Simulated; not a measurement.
# Calculations on CH₆BClO

**1. Relaxation**

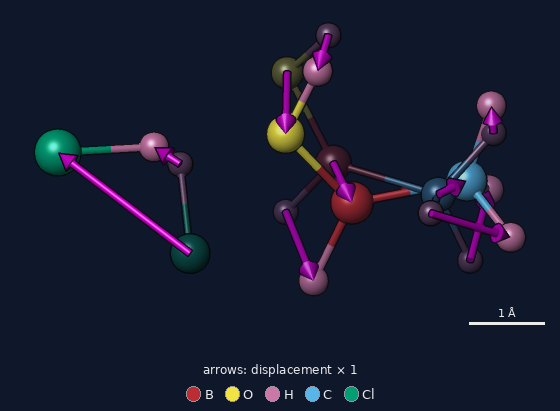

A relaxation of CH₆BClO. The starting structure is drawn faded, the final one solid; purple arrows show the displacements, at their true length. The two geometries are superimposed by the best rigid fit.

The picture is a ball-and-stick view, seen at a tilt.

The run was meant to prepare an end point of a later path (reaction) calculation, from a guessed geometry; whether the relaxed structure still is that end point isn't judged here.

Computed with RKS PBE-D4/6-31G*.

Input file:
```yaml
crystal:
  periodic: [false, false, false]
  atoms:
    - { symbol: B, position_ang: [-0.085631, -0.165289, 0.081946] }
    - { symbol: O, position_ang: [-0.092132, -0.423564, 1.453391] }
    - { symbol: H, position_ang: [-1.009976, -0.546809, 1.774425] }
    - { symbol: H, position_ang: [1.02665, -0.01527, -0.363537] }
    - { symbol: C, position_ang: [-1.407376, -0.126983, -0.773174] }
    - { symbol: H, position_ang: [-2.063562, -0.993667, -0.564823] }
    - { symbol: H, position_ang: [-1.992658, 0.778462, -0.522842] }
    - { symbol: H, position_ang: [-1.213578, -0.098793, -1.857021] }
    - { symbol: Cl, position_ang: [0.17676, 2.771428, 0.932937] }
    - { symbol: H, position_ang: [0.427103, 1.705184, 1.702499] }
basis:
  gaussian: { orbitals: "6-31G*" }
hamiltonian:
  xc: pbe
  dispersion: d4
relax:
  f_tol: 0.03
  max_steps: 50
```

Launched with:
```bash
dft run input.yaml --threads 1 --pin off --max-ram 2048MiB --backend cpu --events-out ev --progress --plain --runs-dir out
```

**What did the optimiser do to the structure, and how much energy did it gain?**

After 23 accepted moves (25 points after the start) the energy has fallen by 5.45 kcal/mol. Largest force component: 0.64 eV/Å at the start, 0.013 eV/Å at the end. The line search rejected the trial steps at points 13, 16 of the run, counted from 0. The forces were under the threshold at step 21 (counted from 0), but the run went on from there. Cl9 moves most after the best rigid fit: 2.27 Å. By element the largest moves are Cl 2.27 Å, H 1.37 Å, O 1.06 Å, B 0.75 Å, C 0.51 Å. Some distances before and after: B1–O2 1.396 → 1.378 Å, Cl9–H10 1.339 → 1.321 Å, C5–H8 1.101 → 1.106 Å, B1–C5 1.575 → 1.570 Å. Bond angles that change, for instance: B1–C5–H6 112.1° → 115.4°, B1–C5–H8 112.8° → 109.8°, B1–O2–H3 110.5° → 113.0°. Among other motions, groups turn about B1–C5 by about 50°. Cost: 67 s on 1 thread of Arm Neoverse V1 (shared host), peak memory 0.15 GiB.

Limits of the set-up: the start holds two separate molecules, 2.2 Å apart at their closest, whose relative position is a soft coordinate.

**2. Relaxation**

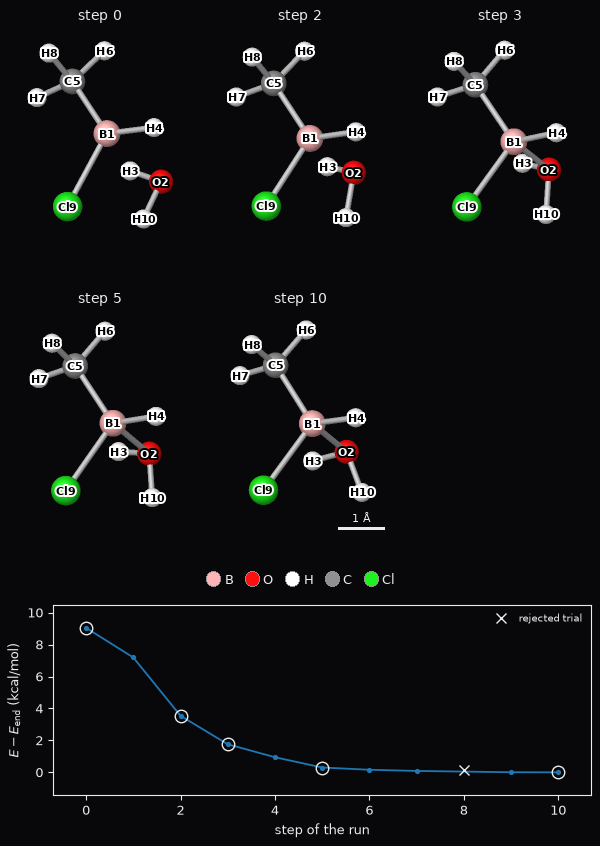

Frames of a relaxation of CH6BClO, marked on the history of the run. Style: ball-and-stick. Shown from a free direction.

The run was meant to prepare an end point of a later path (reaction) calculation, from a guessed geometry; whether the relaxed structure still is that end point isn't judged here.

All numbers below come from RKS PBE-D4/6-31G*. Set-up: no spin polarisation; force threshold 0.03 eV/Å; at most 50 steps.

### Describe the path.

Over 9 accepted moves (10 points after the start) the energy falls by 9.05 kcal/mol. Largest force component: 0.6 eV/Å at the start, 0.01 eV/Å at the end. The line search rejected the trial step at point 8 of the run, counted from 0. H3 moves most after the best rigid fit: 0.55 Å. Largest moves by element: H 0.55 Å, O 0.52 Å, B 0.39 Å, Cl 0.16 Å, C 0.11 Å. Near-neighbour distances that change, for instance: B1–O2 2.598 → 1.710 Å, B1–Cl9 1.839 → 1.877 Å, B1–C5 1.563 → 1.588 Å, B1–H4 1.199 → 1.209 Å. New bonds form, among them: B1–O2 (2.60 → 1.71 Å). Among the angles between lasting bonds that change: H4–B1–C5 125.2° → 120.1°, C5–B1–Cl9 119.2° → 114.9°, H4–B1–Cl9 114.5° → 111.3°. The run took 34 s on 1 thread of Arm Neoverse V1, on a shared host, peak memory 0.14 GiB. From step 0 to 2: O2 moves most (0.38 Å), energy −5.51 kcal/mol. From step 2 to 3: H3 moves most (0.20 Å), energy −1.78 kcal/mol. From step 3 to 5: H3 moves most (0.15 Å), energy −1.46 kcal/mol. From step 5 to 10: H3 moves most (0.25 Å), energy −0.30 kcal/mol.

Limits of the set-up: the start holds two separate molecules, 2.6 Å apart at their closest, whose relative position is a soft coordinate.

**3. Path**

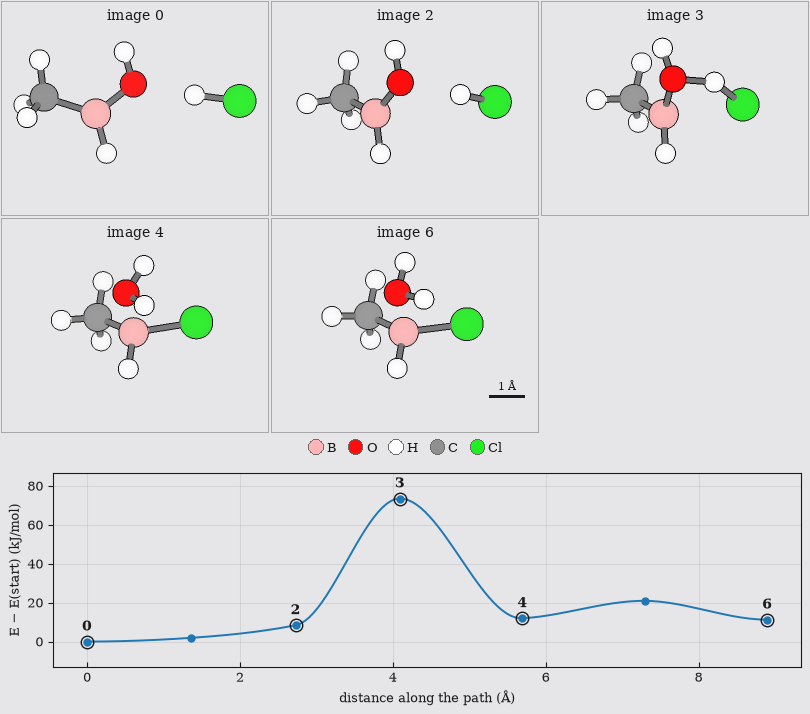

A search for the minimum-energy path of CH$_{6}$BClO by the nudged elastic band. Images are numbered from 0 (start) to 6 (end). Style: ball-and-stick. Shown at a tilt.

Method: RKS PBE-D4/6-31G*. Set-up: 5 movable images; climbing image; force threshold 0.05 eV/Å; iteration limit 60; starting path through a guess of the saddle point.

Read off the barrier and say what moves.

The energy climbs by 73.5 kJ/mol to image 3 and then falls by 62.3 kJ/mol, so the end point sits at +11.2 kJ/mol. The profile has 2 maxima (images 3, 5) with a dip at image 4 (+12.0 kJ/mol), so the process runs in steps. The path has more than one stage, and so few images may leave a stage unresolved. Breaking: Cl–H (1.32 → 2.71 Å). Forming: B–Cl (4.16 → 1.88 Å), H–O (1.80 → 0.99 Å). The band converged in 23 iterations. The largest component of the band force went from 29 to 0.021 eV/Å. The climbing image converged on the top of the path. Its vibrational analysis gives one imaginary mode (884i cm⁻¹), as a transition state must have.
